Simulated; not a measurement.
# Single-point calculation of GeNH$_{4}$

GeNH$_{4}$, multiplicity 2, computed with HF/def2-SVP, UHF.

The geometry was optimised with PBE0/def2-SVP.

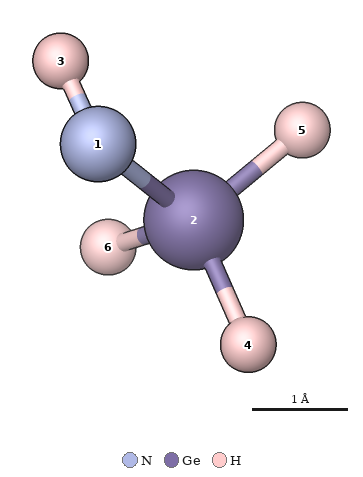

Fig. 1: The structure (ball-and-stick view, seen at a tilt; atoms are numbered from 1 in the order of the input). Sticks mark near contacts.

### The input
```yaml
crystal:
  periodic: [false, false, false]
  atoms:
    - {symbol: "N", position_ang: [0.451234, 0.285396, -0.442693]}
    - {symbol: Ge, position_ang: [1.021844, -0.695236, 1.041433]}
    - {symbol: H, position_ang: [1.152665, 1.021690, -0.619148]}
    - {symbol: H, position_ang: [-0.009251, -1.801591, 1.297886]}
    - {symbol: H, position_ang: [1.123867, 0.234377, 2.270203]}
    - {symbol: H, position_ang: [2.409042, -1.312636, 0.760219]}
basis:
  gaussian:
    orbitals: def2-SVP
magnetization:
  spin_polarized: true
  initial_magnetization: 1
hamiltonian:
  xc: hf
```

Hardware: 1 thread of Intel Xeon @ 2.50GHz (Skylake/Cascade Lake), 32 GiB of memory available, shared host.

Command:
```bash
dft run input.yaml --threads 1 --pin off --max-ram 3480MiB --events-out events.jsonl --progress --plain --runs-dir runs
```

### Output
```
Functional definition: HF
  name "HF"
  exchange = exact_x
  correlation = 0
664 factors; integrals over basis functions are off by at most 1.5e-3 eV
mean field evaluation 1: about -58006.2659 eV, gradient 1.7e1 eV
mean field evaluation 2: about -58006.2866 eV, gradient 1.7e1 eV
mean field evaluation 4: about -58008.6553 eV, gradient 2.4e0 eV
mean field evaluation 8: about -58008.7427 eV, gradient 1.8e-1 eV
mean field evaluation 16: about -58008.2193 eV, gradient 1.5e0 eV
mean field evaluation 32: about -58007.8908 eV, gradient 6.3e0 eV
mean field -58008.74345699 eV, -2131.7820023059 hartree, gradient 3.9e-5 eV, S^2 0.759712; 0 other end points of the search recorded, 0 dependent functions left out
reference -58008.74345699 eV, -2131.7820023059 hartree; 22, 21 occupied and 44, 45 virtual orbitals, 664 factors
Total energy: -58008.74345699 eV, -2131.7820023059 hartree
```

### Summary

| quantity | value |
| --- | --- |
| outcome | converged |
| total energy | −2131.782002 hartree |
| basis functions | 66 |
| ⟨S²⟩ | 0.760 |
| SCF solution under orbital rotations | stable |
| wall time | 1.9 s |
| peak memory | 0.14 GiB |
